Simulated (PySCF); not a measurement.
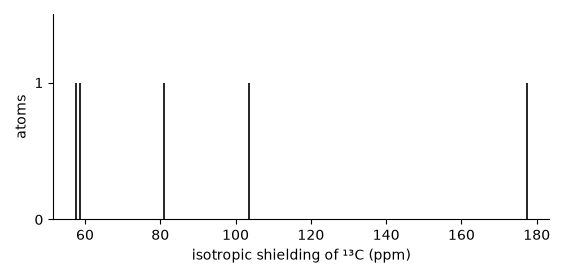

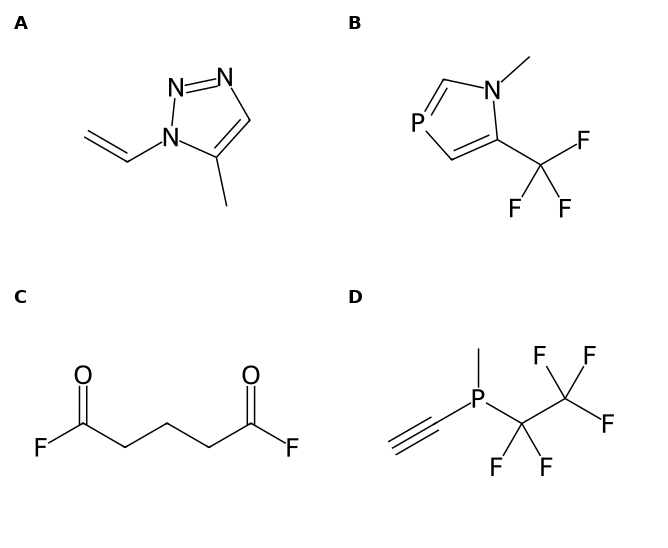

The sticks are computed shieldings of one of the molecules, for one fixed geometry (GFN2-xTB) with near-equal lines merged to their mean. Low shielding means a high chemical shift. Method: GIAO PBE0/pcSseg-1 NMR shielding, non-relativistic, gas phase (PySCF 2.14.0).

> Which molecule gives this pattern?

D, `C#CP(C)C(F)(F)C(F)(F)F`. Its 5 C atoms give lines at 57.5, 58.6, 81.1, 103.4, 177.3 ppm.

The geometry is semi-empirical. Around P such bond lengths and angles can be off by a tenth of an ångström or more and by several degrees, and values that hang on the shape move with them.

Cost: 4 timed runs behind this (PBE0/pcSseg-1 NMR shielding; inputs of 15 atoms) took 75 to 95 s of wall time each, on one thread (processor not recorded).
